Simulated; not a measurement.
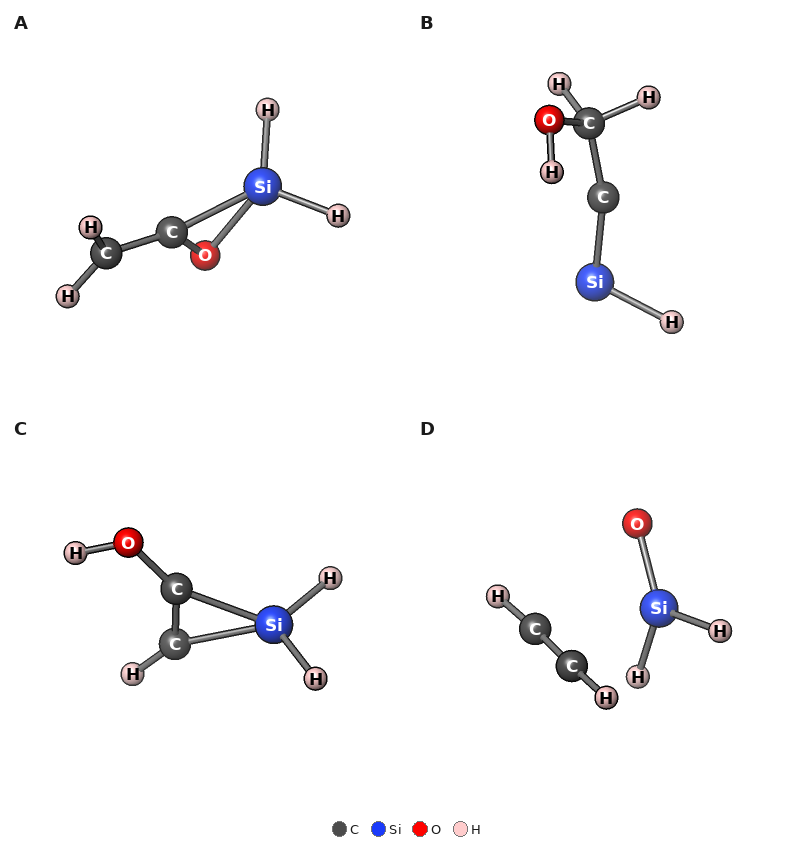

4 stationary structures of one formula. Geometries: PBE-D4/def2-SVP. Electronic energies: PBE-D4/def2-SVP, without zero-point energy. No frequency run is at hand to confirm each as a minimum. Each is one conformer, not always the lowest.

Which structure is the most stable?

Answer. A is lowest (Cs); C lies 12.4 kcal/mol above it (Cs), D lies 33.3 kcal/mol above it, B lies 53.8 kcal/mol above it (C1).

Timing: 4 timed runs behind this (inputs of 8 atoms) needed 25 to 36 s of wall time each, on 2 threads of Arm Neoverse V1. The hosts were shared, and the program was a development build.
